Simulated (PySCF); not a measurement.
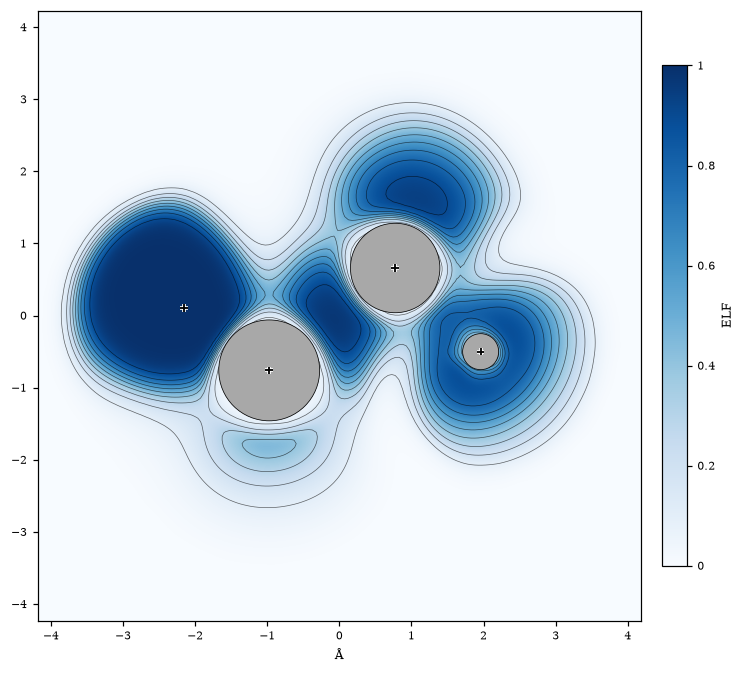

The ELF on a plane through atoms (crosses mark nuclei in the plane; grey discs cover the cores).

Method: CAM-B3LYP/def2-SVPD, SCF density, gas phase (PySCF).

Candidates:
A. C2H4N2OSi (SMILES [SiH3]c1nnco1)
B. FH6PSi2 (SMILES FP([SiH3])[SiH3])

Which candidate gave the map?

Answer. Candidate B: FH6PSi2 on the plane of atoms P2, Si4 and H10, which holds F, P, Si and H. P–F (1.66 Å): the ELF peaks at about 0.80 in the valence shell of F, 0.6 Å from its nucleus, and is about 0.60 at the midpoint. Si–P (2.25 Å): the ELF peaks at about 1 between the atoms, as expected for localised, covalent bonding.

Cost: of two timed runs behind this (TDDFT CAM-B3LYP/def2-SVPD; inputs of 10 atoms), the shorter needed 54 s of wall time and the longer 56 s, on one thread (processor not recorded).
